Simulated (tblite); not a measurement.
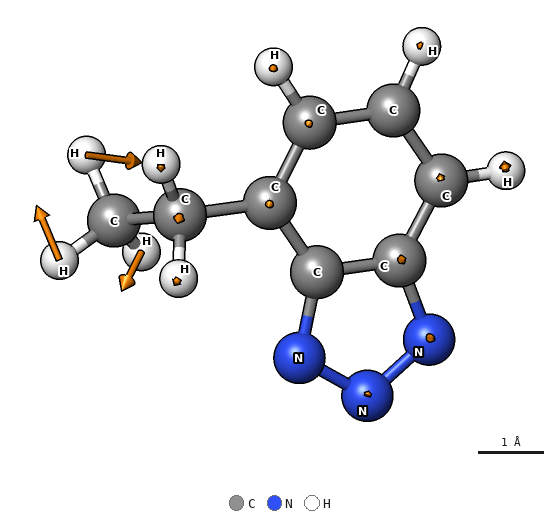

This is a relaxation of C₈H₈N₃ (charge −1). The starting structure is drawn; orange arrows show the displacements, magnified 2 times. The two geometries are superimposed by the best rigid fit.

Style: ball-and-stick. Shown at a tilt.

Level of theory: tblite 0.8.0, GFN2-xTB geometry optimisation, gas phase. 

Question: Describe the change and its energy.

Answer: The energy falls by 0.376 eV in 44 geometry steps. The largest move after the best rigid fit is that of an H atom, 0.51 Å. By element the largest moves are H 0.51 Å, C 0.09 Å, N 0.07 Å. Among the contacts that change: C–C 1.365 → 1.435 Å, C–H 1.131 → 1.093 Å, C–C 1.412 → 1.374 Å, C–C 1.382 → 1.404 Å. Bond angles that change, for instance: C–C–H 106.3° → 111.2°, H–C–H 104.6° → 108.8°, C–C–N 129.2° → 133.1°. Groups turn about C–C by about 25°.
